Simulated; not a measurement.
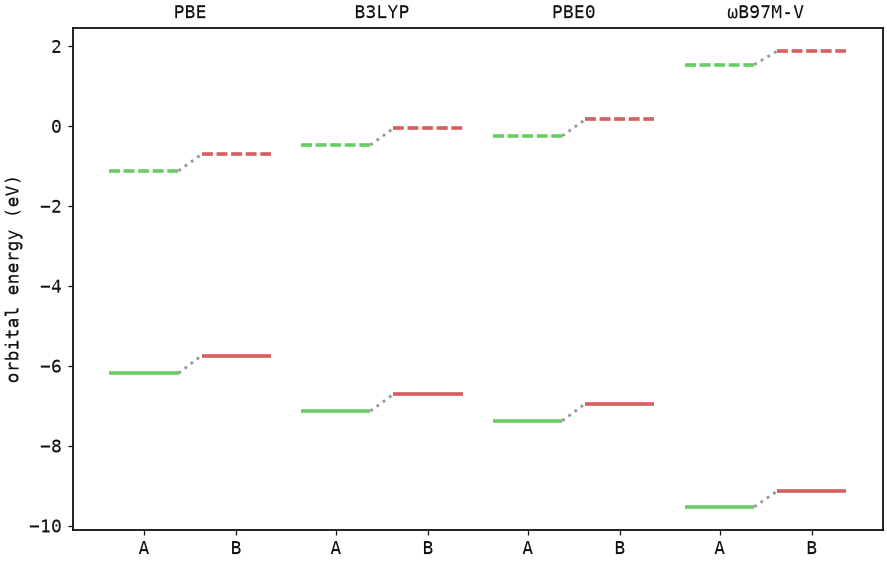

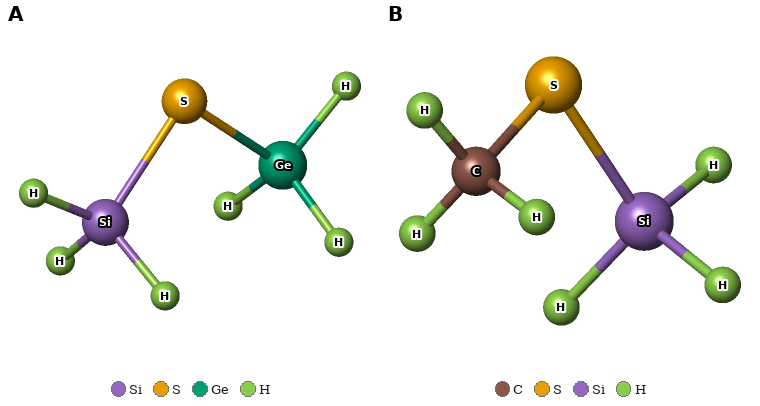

One change: A, GeSiH₆S (SMILES [SiH3][S][GeH3]), becomes B, CH₆SSi (SMILES CS[SiH3]). GeH₃ on S is replaced by CH₃. HOMO (solid) and LUMO (dashed) computed in def2-TZVPP at PBE0-D4/def2-TZVP geometries, both minima by their frequencies, gas phase. Empty levels above zero depend strongly on the basis.

Question: What does the change do to HOMO and LUMO?

Answer: PBE: the HOMO rises by 0.44 eV, the LUMO rises by 0.41 eV, and the separation goes from 5.06 to 5.04 eV. B3LYP: the HOMO rises by 0.42 eV, the LUMO rises by 0.42 eV, and the separation goes from 6.66 to 6.66 eV. PBE0: the HOMO rises by 0.43 eV, the LUMO rises by 0.41 eV, and the separation goes from 7.13 to 7.11 eV. ωB97M-V: the HOMO rises by 0.39 eV, the LUMO rises by 0.34 eV, and the separation goes from 11.07 to 11.01 eV.

Question: Do the functionals agree on the effect?

Answer: They agree on the direction for both levels; the HOMO shift lies between 0.39 and 0.44 eV and the LUMO shift between 0.34 and 0.42 eV, while the separations themselves differ by up to 6.0 eV between functionals.
